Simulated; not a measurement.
**TcS2 (1T sheet): how robust is the cRPA U?**

Aim: hold the target of a cRPA run on TcS2 (1T sheet) and move one thing at a time.

Main program and level: unnamed code; constrained RPA on LDA, plane waves, PAW.

## 1. The starting structure

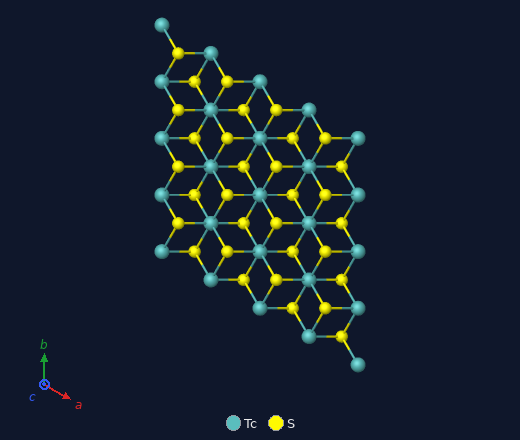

Start, viewed from above; technetium teal, sulfur yellow. 4×4×1 cells are drawn. Some periodic images of atoms are drawn too.

The cell holds 3 atoms: 1 Tc and 2 S. Cell: a = 2.973 Å, b = 2.973 Å, c = 29.617 Å, α = 90.0°, β = 90.0°, γ = 120.0°. Vacuum lies along c.

The structure was relaxed with LDA. The structure was generated from a model, not taken from a measurement. The runs that relaxed it are not among those shown. The program's search for lower electronic states was switched off, so nothing shows that the state found is the lowest. The default PAW set here is soft_2. Its files were made with PBE. The Coulomb interaction is cut off across the vacuum.

## 2. Base: Tc t2g + anion p, bands v8 to c1, 6×6×1 mesh, medium accuracy

Constrained RPA screens the interaction with every transition except those inside the target bands, which a later many-body model would treat itself.

input.yaml

```yaml
crystal:
  lattice:
    - [0.0, 2.10216043, 2.10216043]
    - [2.10216043, -2.10216043, 0.0]
    - [17.09949059, 17.09949059, -17.09949059]
  atoms:
    - { symbol: Tc, position: [0.0, 0.0, 0.3192165679] }
    - { symbol: S, position: [0.3333333333, 0.6666666667, 0.3749194856] }
    - { symbol: S, position: [0.6666666667, 0.3333333333, 0.2635136502] }
  periodic: [true, true, false]
kpoints:
  mp_grid: { grid: [12, 12, 1] }
hamiltonian:
  xc: lda
scf:
  occupations: { method: gaussian, width: 0.08 }
  n_extra_bands: 19
  max_iter: 150
  lower_state_search: "off"
output:
  crpa:
    kmesh: [6, 6, 1]
    target_bands: [v8, c1]
    projections:
      - { species: Tc, l: d, shell: 4, orbitals: [dxz, dyz, dxy] }
      - { species: S, l: p, shell: 3 }
  local_orbitals:
    kmesh: [12, 12, 1]
    orbitals:
      - { species: Tc, l: d, shell: 4, orbitals: [dxz, dyz, dxy] }
      - { species: S, l: p, shell: 3 }
    window: { bands: [v8, c1] }
    seedname: lo
```

Launch:

```
$ dft run input.yaml --threads 8 --pin off --max-ram 14745MiB --backend cpu --events-out ev --progress --plain --runs-dir out
```

Numbers of over 12 decimals in the logs are rounded to 6 here.

The program printed:

```text
scf.n_extra_bands = 19 over 14 filled bands (N_el = 27.0): the run solves 33 bands
Engine: dft, aarch64-unknown-linux-gnu
Pseudopotentials: kind: paw
Pseudopotential: Tc, paw, valence charge 15, recommended cutoff 500 eV (normal), Tc.paw
Pseudopotential: S, paw, valence charge 6, recommended cutoff 420 eV (normal), S.paw
Functional definition: SPW92
  exchange = slater_x
  correlation = pw_c
Crystal: 3 atoms, lattice volume = 226.692 Å³
Basis set: ecut = 500 eV, 5867 PW (Γ)
Bands: 33, of which v1, the nominal top of the filled ones, is band 14 counted from 1 (13 counted from 0)
Symmetry: 12 space group operations
Space group: P-3m1 (ITA 164), of the structure as read, at distance tolerance 6.1e-5 Å
k-points: 19 of 144
Non-local potential: Tc, projectors of the file, l = 0: 3, l = 1: 3, l = 2: 2, l = 3: 2
Non-local potential: S, projectors of the file, l = 0: 2, l = 1: 2, l = 2: 2
PAW form: soft (Blöchl's): semilocal exchange-correlation on the pseudo side does not see the compensation charge
PAW frozen core: Tc, regenerated for the run's functional, and the local potential with it (the file was generated under x = pbe(κ = 0.804, μ = 0.219515), c = pbe(β = 0.066725))
PAW frozen core: S, regenerated for the run's functional, and the local potential with it (the file was generated under x = pbe(κ = 0.804, μ = 0.219515), c = pbe(β = 0.066725))
PAW one-centre angular grid: Tc, 590 points (default); XC on 64 Gauss nodes
PAW one-centre angular grid: S, 110 points (default); XC on 64 Gauss nodes
Initial density: superposition of atomic densities (neutral atoms: chi_scale 0, normalization atom)
Initial wavefunctions: pseudopotential atomic-orbital guess
Functional: x = slater, c = lda
SCF iter   1: F=—  HF=-7022.119151 eV  |F-HF|=—  |Δ(HF+E_count)|=         —  Δρ=1.96e-2  dr2=3.34e0  ethr=3.10e-3  ⟨swp⟩=13.9  Hψ=5953  notcnv=0  defer=131
preconditioner: auto → LDOS  [metal: Δε(μ)=0.072 eV  Ē_g=15.243 eV  σ=0.080 eV  W_gap=0.45  n_scr=18 (ndim 8)  ℏωp=10.8 eV  f_vac=0.751  D(μ)=3.39/eV (n_scr^D=14)  β→1.0]
SCF iter   2: F=—  HF=-7021.604432 eV  |F-HF|=—  |Δ(HF+E_count)|=   5.15e-1  Δρ=1.29e-2  dr2=3.60e-1  ethr=3.10e-3  ⟨swp⟩=4.8  Hψ=1439  notcnv=0  defer=246
SCF iter   3: F=—  HF=-7021.525166 eV  |F-HF|=—  |Δ(HF+E_count)|=   7.93e-2  Δρ=4.11e-3  dr2=1.61e-1  ethr=1.33e-3  ⟨swp⟩=3.8  Hψ=1026  notcnv=0  defer=246
SCF iter   4: F=—  HF=-7021.506960 eV  |F-HF|=—  |Δ(HF+E_count)|=   1.82e-2  Δρ=2.09e-3  dr2=3.62e-2  ethr=5.95e-4  ⟨swp⟩=2.6  Hψ=697  notcnv=0  defer=242
SCF iter   5: F=—  HF=-7021.502511 eV  |F-HF|=—  |Δ(HF+E_count)|=   4.45e-3  Δρ=5.87e-4  dr2=2.48e-3  ethr=1.34e-4  ⟨swp⟩=2.7  Hψ=672  notcnv=0  defer=242
[...]
cRPA screening: q 28/36 (q-point 15)
cRPA screening: q 30/36 (q-point 16)
cRPA screening: q 34/36 (q-point 17)
cRPA screening: q 36/36 (q-point 22)
SCF converged after 9 iterations
Free energy (F): -7021.502643 eV
Harris-Foulkes:  -7021.502643 eV  (|F-HF|=7.99e-10)
Internal energy: -7021.490406 eV  (E = F + TS)
E sigma→0 (E₀):  -7021.496525 eV
Entropy (-TS):   -0.012237 eV (-4.079 meV/atom)
Fermi energy:    -5.317629 eV
--- Per-component energies (eV) ---
  E_band       = -629.738738
  E_kinetic    = 840.365712
  E_local      = -53574.775766  (includes V_loc(G=0)·N_el)
  E_nonlocal   = 352.530319
  E_hartree    = 26179.181146
  E_xc         = -431.014896
  E_vxc        = -470.595657  (∫ρ·V_xc dr)
  E_paw        = -4301.411885  (= ΣΔE_a)
  E_vpaw       = -135.612016  (= ΣTr[D̂ρ^β])
  E_aug_tail   = 0.000008  (compensation charges beyond the density's cutoff)
  E_ewald      = 23912.816839
  E_core_change = 0.818116  (= ΣΔE_core)
  E_smearing   = -0.012237  (= −TS)
  E_closure    = -0.000000  (closes the sum)
  Σ components = -7021.502643   (vs F -7021.502643, Δ=0.00e0)
--- Band table (eV; the first three rows and the last of 19) ---
  k-point 0: bands = [... 10 lower, -7.7001, -6.8624, -6.8624, -4.6762, -4.6762, -2.1631, -2.1631, -0.6866, ... 15 higher]
  k-point 1: bands = [... 10 lower, -7.6980, -7.0935, -7.0466, -4.9542, -4.5685, -2.6476, -2.2603, -0.5230, ... 15 higher]
  k-point 2: bands = [... 10 lower, -7.8879, -7.3679, -7.3236, -5.3266, -4.4706, -3.3918, -2.4049, -0.0867, ... 15 higher]
  k-point 18: bands = [... 10 lower, -9.5430, -9.5430, -5.6908, -5.6908, -4.7517, -2.6453, -2.6453, 0.8935, ... 15 higher]
  the weakly bound empty levels are not read free of the cell's end (no_gap_told)
--- cRPA (band scheme, projected local orbitals): target bands 7..15 (1-based), 9 Wannier function(s), 6×6×1 mesh, 30 bands' worth read of 35 solved, ecut_chi 136.0 eV, v(q+G=0) probe_charge, pair densities all_electron ---
  χ-basis size per q: N_G = 795..829
  window electrons = 15.0000, filled by tetrahedron_uncorrected; constrained ε̄⁻¹(q = 0, 0) head = 0.559506; min gauge Gram eig = 0.2551
  Kanamori averages over each shell's own Wannier functions (sites counted from 0, functions from 1):
  Each shell's averages of U are screened by what lies outside the whole window alone: parameters of one model of all the shells.
    Site 0, 4D, 3 of 5 d orbitals (Wannier functions 1, 2, 3; wannier90's mr 2, 3, 5):
      screened: U = 3.7769 eV, U' = 2.9509 eV, J = 0.3972 eV
      screened, to within: U = 7.5e-3 eV, U' = 7.5e-3 eV, J = 1.2e-3 eV
      bare: V = 14.0582 eV, V' = 12.9098 eV, J = 0.5522 eV
    Site 1, 3P, 3 of 3 p orbitals (Wannier functions 4, 5, 6; wannier90's mr 1, 2, 3):
      screened: U = 3.5873 eV, U' = 2.7359 eV, J = 0.3326 eV
      screened, to within: U = 6.8e-3 eV, U' = 6.8e-3 eV, J = 8.0e-4 eV
      bare: V = 11.3775 eV, V' = 9.8780 eV, J = 0.5480 eV
    Site 2, 3P, 3 of 3 p orbitals (Wannier functions 7, 8, 9; wannier90's mr 1, 2, 3):
      screened: U = 3.5873 eV, U' = 2.7359 eV, J = 0.3326 eV
      screened, to within: U = 6.8e-3 eV, U' = 6.8e-3 eV, J = 8.0e-4 eV
      bare: V = 11.3775 eV, V' = 9.8780 eV, J = 0.5480 eV
  Hermiticity witness max|P − P†| over intra, direct and exchange elements: 1.60e-14 eV (screened), 9.62e-17 eV (bare)
  Reality witness max|Im| over intra, direct and exchange elements: 5.84e-12 eV (screened), 1.27e-11 eV (bare)
```

Wall time 1.9 min (8 threads of Arm Neoverse V2, shared host); peak memory 2.6 GiB.

In the SCF lines HF is the Harris–Foulkes energy and dr2 the Hartree energy of the density residual, in eV; the loop may stop once dr2 is under the threshold and the program's other checks hold. Hψ counts applications of the Hamiltonian.

This step gave:

- U: 3.777 eV
- U prime (inter-orbital): 2.951 eV
- J: 0.3972 eV
- bare V: 14.06 eV
- bare J: 0.5522 eV
- stated bound on U: 0.007483 eV
- U over bare V: 0.2687
- electrons in the window: 15
- head of the constrained inverse dielectric matrix: 0.5595
- least eigenvalue of the projection's overlap: 0.2551
- target functions: 9
- bands in the sums: 30
- r.m.s. miss of the model bands: 0.005623 eV
- width of the target bands: 8.990 eV
- weight of the projected orbitals in the window: 0.9428

On the Tc t2g shell, screening brings the on-site interaction from 14.1 eV down to U = 3.78 eV.

## 3. Changed: 9×9×1 mesh

Edit input.yaml of step 2 so:

```diff
@@ -21,3 +21,3 @@
   crpa:
-    kmesh: [6, 6, 1]
+    kmesh: [9, 9, 1]
     target_bands: [v8, c1]
@@ -26,8 +26 @@
       - { species: S, l: p, shell: 3 }
-  local_orbitals:
-    kmesh: [12, 12, 1]
-    orbitals:
-      - { species: Tc, l: d, shell: 4, orbitals: [dxz, dyz, dxy] }
-      - { species: S, l: p, shell: 3 }
-    window: { bands: [v8, c1] }
-    seedname: lo
```

The program printed:

```text
[...]
Crystal: 3 atoms, lattice volume = 226.692 Å³
Basis set: ecut = 500 eV, 5867 PW (Γ)
Bands: 33, of which v1, the nominal top of the filled ones, is band 14 counted from 1 (13 counted from 0)
Symmetry: 12 space group operations
[...]
k-points: 19 of 144
[...]
SCF iter   1: F=—  HF=-7022.119151 eV  |F-HF|=—  |Δ(HF+E_count)|=         —  Δρ=1.96e-2  dr2=3.34e0  ethr=3.10e-3  ⟨swp⟩=13.9  Hψ=5953  notcnv=0  defer=131
[...]
SCF iter   9: F=-7021.502643 eV  HF=-7021.502643 eV  |F-HF|=7.99e-10  |Δ(HF+E_count)|=   1.68e-7  Δρ=3.40e-6  dr2=3.44e-8  ethr=3.70e-10  ⟨swp⟩=19.7  Hψ=6747  notcnv=0
SCF 1 converged in 9 iterations: F = -7021.502643 eV  dr2 = 3.44e-8
[...]
NSCF: frozen V_eff on 12 k-points
[...]
cRPA screening: q 1/81
cRPA screening: q 2/81
cRPA screening: q 6/81 (q-point 3)
cRPA screening: q 10/81 (q-point 4)
cRPA screening: q 14/81 (q-point 5)
[...]
k-point 18: bands = [... 10 lower, -9.5430, -9.5430, -5.6908, -5.6908, -4.7517, -2.6453, -2.6453, 0.8935, ... 15 higher]
  the weakly bound empty levels are not read free of the cell's end (no_gap_told)
[...]
χ-basis size per q: N_G = 791..829
[...]
Site 0, 4D, 3 of 5 d orbitals (Wannier functions 1, 2, 3; wannier90's mr 2, 3, 5):
      screened: U = 3.8086 eV, U' = 2.9920 eV, J = 0.3921 eV
      screened, to within: U = 7.6e-3 eV, U' = 7.6e-3 eV, J = 1.2e-3 eV
      bare: V = 13.9391 eV, V' = 12.8006 eV, J = 0.5469 eV
    Site 1, 3P, 3 of 3 p orbitals (Wannier functions 4, 5, 6; wannier90's mr 1, 2, 3):
      screened: U = 3.6489 eV, U' = 2.8029 eV, J = 0.3315 eV
      screened, to within: U = 6.9e-3 eV, U' = 6.9e-3 eV, J = 7.7e-4 eV
      bare: V = 11.3208 eV, V' = 9.8298 eV, J = 0.5459 eV
    Site 2, 3P, 3 of 3 p orbitals (Wannier functions 7, 8, 9; wannier90's mr 1, 2, 3):
      screened: U = 3.6489 eV, U' = 2.8029 eV, J = 0.3315 eV
      screened, to within: U = 6.9e-3 eV, U' = 6.9e-3 eV, J = 7.7e-4 eV
      bare: V = 11.3208 eV, V' = 9.8298 eV, J = 0.5459 eV
[...]
[key lines of the parts left out:]
SCF converged after 9 iterations
Free energy (F): -7021.502643 eV
Fermi energy:    -5.317629 eV
```

The job ended after 7.3 min (8 threads; peak memory 2.8 GiB; 56 min of CPU time).

This step gave:

```yaml
u: 3.809 eV
u_prime_inter_orbital: 2.992 eV
j: 0.3921 eV
bare_v: 13.94 eV
bare_j: 0.5469 eV
stated_bound_on_u: 0.007525 eV
u_over_bare_v: 0.2732
electrons_in_the_window: 15.00
head_of_the_constrained_inverse_dielectric_matrix: 0.5986
least_eigenvalue_of_the_projection_s_overlap: 0.2551
target_functions: 9
bands_in_the_sums: 30
width_of_the_target_bands: 8.990 eV
weight_of_the_projected_orbitals_in_the_window: 0.9428
```

On the Tc t2g shell, screening brings the on-site interaction from 13.9 eV down to U = 3.81 eV.

## 4. Changed: accuracy high

Edit input.yaml of step 3 so:

```diff
@@ -21,3 +21,3 @@
   crpa:
-    kmesh: [9, 9, 1]
+    kmesh: [6, 6, 1]
     target_bands: [v8, c1]
@@ -26 +26,2 @@
       - { species: S, l: p, shell: 3 }
+    accuracy: high
```

The program printed:

```text
[...]
Crystal: 3 atoms, lattice volume = 226.692 Å³
Basis set: ecut = 500 eV, 5867 PW (Γ)
Bands: 33, of which v1, the nominal top of the filled ones, is band 14 counted from 1 (13 counted from 0)
Symmetry: 12 space group operations
[...]
k-points: 19 of 144
[...]
screened: U = 3.5893 eV, U' = 2.7373 eV, J = 0.3328 eV
      screened, to within: U = 7.0e-4 eV, U' = 7.0e-4 eV, J = 5.9e-5 eV
      bare: V = 11.3775 eV, V' = 9.8780 eV, J = 0.5480 eV
    Site 2, 3P, 3 of 3 p orbitals (Wannier functions 7, 8, 9; wannier90's mr 1, 2, 3):
      screened: U = 3.5893 eV, U' = 2.7373 eV, J = 0.3328 eV
      screened, to within: U = 7.0e-4 eV, U' = 7.0e-4 eV, J = 5.9e-5 eV
      bare: V = 11.3775 eV, V' = 9.8780 eV, J = 0.5480 eV
[...]
[key lines of the parts left out:]
SCF converged after 9 iterations
Free energy (F): -7021.502643 eV
Fermi energy:    -5.317629 eV
```

Run time: 3.3 min. Hardware: 8 threads; peak memory 2.7 GiB.

Numbers from this step:

* U: 3.779 eV
* U prime (inter-orbital): 2.952 eV
* J: 0.3977 eV
* bare V: 14.06 eV
* bare J: 0.5522 eV
* stated bound on U: 7.18e-4 eV
* U over bare V: 0.2688
* electrons in the window: 15
* head of the constrained inverse dielectric matrix: 0.5595
* least eigenvalue of the projection's overlap: 0.2551
* target functions: 9
* bands in the sums: 30
* width of the target bands: 8.990 eV
* weight of the projected orbitals in the window: 0.9428

On the Tc t2g shell, screening brings the on-site interaction from 14.1 eV down to U = 3.78 eV.

## 5. Changed: accuracy low

Edit input.yaml of step 4 so:

```diff
@@ -26,2 +26,2 @@
       - { species: S, l: p, shell: 3 }
-    accuracy: high
+    accuracy: low
```

The program printed:

```text
[...]
Crystal: 3 atoms, lattice volume = 226.692 Å³
Basis set: ecut = 500 eV, 5867 PW (Γ)
Bands: 33, of which v1, the nominal top of the filled ones, is band 14 counted from 1 (13 counted from 0)
Symmetry: 12 space group operations
[...]
k-points: 19 of 144
[...]
screened: U = 3.5675 eV, U' = 2.7214 eV, J = 0.3310 eV
      screened, to within: U = 1.1e-1 eV, U' = 1.1e-1 eV, J = 9.3e-3 eV
      bare: V = 11.3775 eV, V' = 9.8780 eV, J = 0.5480 eV
    Site 2, 3P, 3 of 3 p orbitals (Wannier functions 7, 8, 9; wannier90's mr 1, 2, 3):
      screened: U = 3.5675 eV, U' = 2.7214 eV, J = 0.3310 eV
      screened, to within: U = 1.1e-1 eV, U' = 1.1e-1 eV, J = 9.3e-3 eV
      bare: V = 11.3775 eV, V' = 9.8780 eV, J = 0.5480 eV
[...]
[key lines of the parts left out:]
SCF converged after 9 iterations
Free energy (F): -7021.502643 eV
Fermi energy:    -5.317629 eV
```

Elapsed: 58 s, on 8 threads; peak memory 2.5 GiB.

Numbers from this step:

| Item | Value |
| --- | --- |
| U | 3.753 eV |
| U prime (inter-orbital) | 2.936 eV |
| J | 0.3923 eV |
| bare V | 14.06 eV |
| bare J | 0.5522 eV |
| stated bound on U | 0.1006 eV |
| U over bare V | 0.2669 |
| electrons in the window | 15 |
| head of the constrained inverse dielectric matrix | 0.5593 |
| least eigenvalue of the projection's overlap | 0.2551 |
| target functions | 9 |
| bands in the sums | 30 |
| width of the target bands | 8.990 eV |
| weight of the projected orbitals in the window | 0.9428 |

On the Tc t2g shell, screening brings the on-site interaction from 14.1 eV down to U = 3.75 eV.

## 6. Changed: spin-orbit coupling, which the program doesn't serve

This step: constrained RPA on LDA with spin-orbit coupling, plane waves, PAW.

Edit input.yaml of step 5 so:

```diff
@@ -19,2 +19,5 @@
   lower_state_search: "off"
+magnetization:
+  noncollinear: true
+  spin_orbit: true
 output:
@@ -26,2 +29 @@
       - { species: S, l: p, shell: 3 }
-    accuracy: low
```

The program printed:

```text
Error: output.crpa with magnetization.noncollinear: true — the cRPA pipeline runs scalar-band solve channels only (unpolarised or collinear) — spinor oscillator elements are not implemented; use a collinear or unpolarised deck, or drop the output.crpa: request
```

Wall time 0.02 s (8 threads); peak memory 0.033 GiB.

The program refused the input before any cycle.

The program's message: “Error: output.crpa with magnetization.noncollinear: true — the cRPA pipeline runs scalar-band solve channels only (unpolarised or collinear) — spinor oscillator elements are not implemented; use a col …”

The fault put into this input: spin-orbit coupling, which the program doesn't serve.

(Continued in part 2 of 2.)

[Paths, hosts, dates, memory and timing lines, banners, echoed tables and standing remarks are left out of the program output.]

[Logs are printed without paths, hosts, clocks, repeated set-up lines and the standing remarks that a program may print on its own settings, such as how far it seeks lower states.]

[Runs of the session that timed out or met a known fault of the program may be left out.]

[Hosts, paths, dates, database ids (printed as entryN), source tags and the programs' standing remarks are cut or masked in the printed files.]
